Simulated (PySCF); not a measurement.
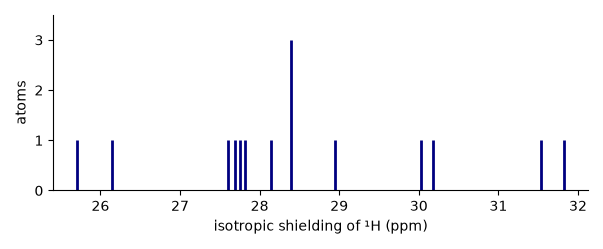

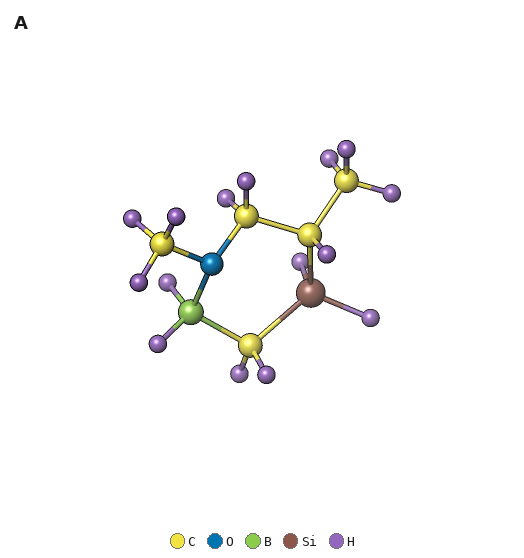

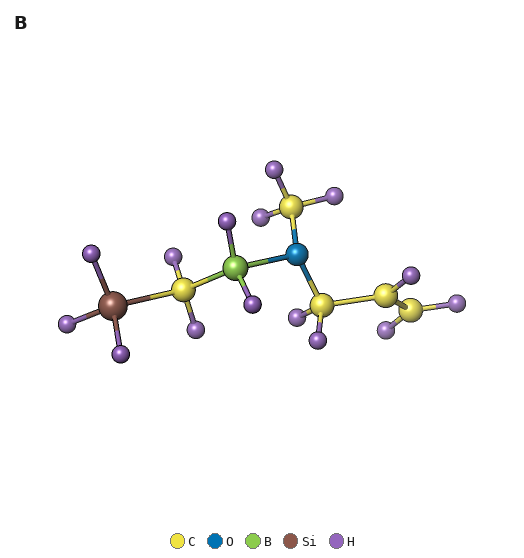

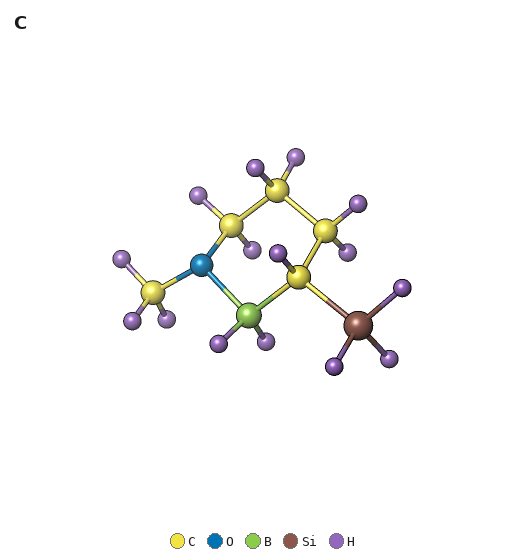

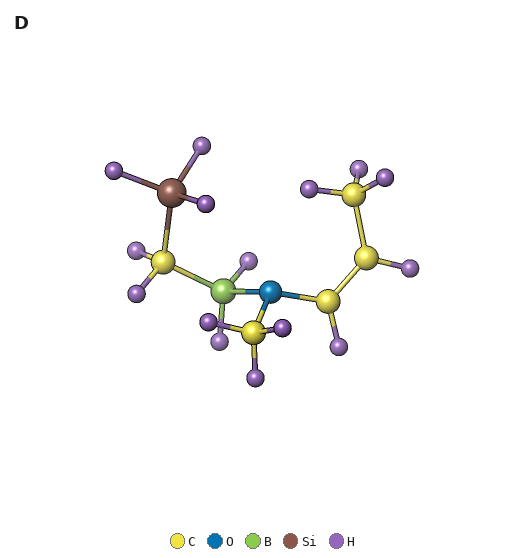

The sticks are computed shieldings of one of the molecules, for one fixed geometry (GFN2-xTB) with near-equal lines merged to their mean. Low shielding means a high chemical shift. Method: GIAO PBE0/pcSseg-1 NMR shielding, non-relativistic, gas phase (PySCF 2.14.0).

### Which molecule gives this pattern?

D, `C/C=C\[O+](C)[BH2-]C[SiH3]`. Its 15 H atoms give lines at 25.71, 26.15, 27.60, 27.69, 27.75, 27.81, 28.14, 28.39 (3 atoms), 28.95, 30.03, 30.18, 31.54, 31.82 ppm.

The geometry is semi-empirical. Around B, Si such bond lengths and angles can be off by a tenth of an ångström or more and by several degrees, and values that hang on the shape move with them.

Timing: 4 timed runs behind this (PBE0/pcSseg-1 NMR shielding; inputs of 23 atoms) needed 83 to 85 s of wall time each, on one thread of Arm Neoverse N1. The hosts were shared with other jobs, which can slow a run.
